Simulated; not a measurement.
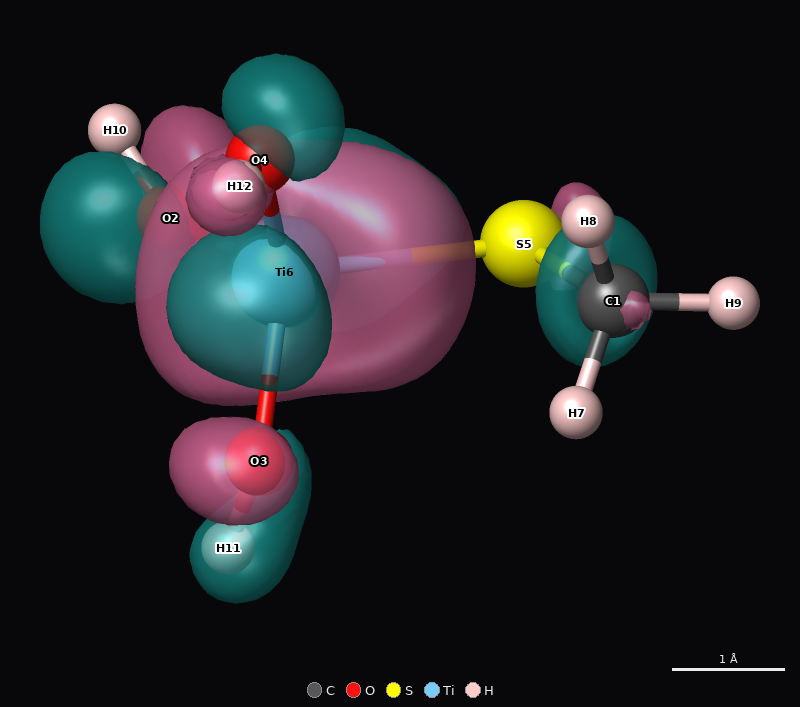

Figure 1: CH6O3STi. The LUMO at ±0.08 Å⁻³ᐟ² (teal and pink are the two phases), seen at a tilt.

Geometry: PBE0-D4/def2-SVP.

Theory: isolated molecule in a Gaussian basis; Kohn-Sham density functional theory, functional PBE0.

```yaml
atoms:
  - { symbol: C, position_ang: [-0.5696, -1.1263, 1.7052] }
  - { symbol: O, position_ang: [1.9862, 0.7930, -1.6020] }
  - { symbol: O, position_ang: [-0.7259, -0.3838, -1.7247] }
  - { symbol: O, position_ang: [-0.2638, 1.8866, 0.0034] }
  - { symbol: S, position_ang: [1.0953, -0.9762, 0.9679] }
  - { symbol: Ti, position_ang: [0.4890, 0.4494, -0.7273] }
  - { symbol: H, position_ang: [-1.2987, -1.4858, 0.9640] }
  - { symbol: H, position_ang: [-0.9059, -0.1618, 2.1127] }
  - { symbol: H, position_ang: [-0.5127, -1.8567, 2.5246] }
  - { symbol: H, position_ang: [2.6002, 1.5323, -1.6359] }
  - { symbol: H, position_ang: [-0.6582, -0.9574, -2.4931] }
  - { symbol: H, position_ang: [-1.1591, 2.2316, -0.0607] }
```

What is the character of this orbital?

Its weight (Hirshfeld) is mainly on Ti6 (about 70 %) and O2 (about 10 %). Its energy is −1.64 eV.

The run behind this (12 atoms in its input) needed 6.9 s (wall time) on 2 threads of Intel Xeon 6975P-C (Granite Rapids). Launch command: `dft run input.yaml --threads 2 --pin off --max-ram 6090MiB --events-out events.jsonl --progress --plain --runs-dir runs`. The host was shared with other jobs. The program was a development build.
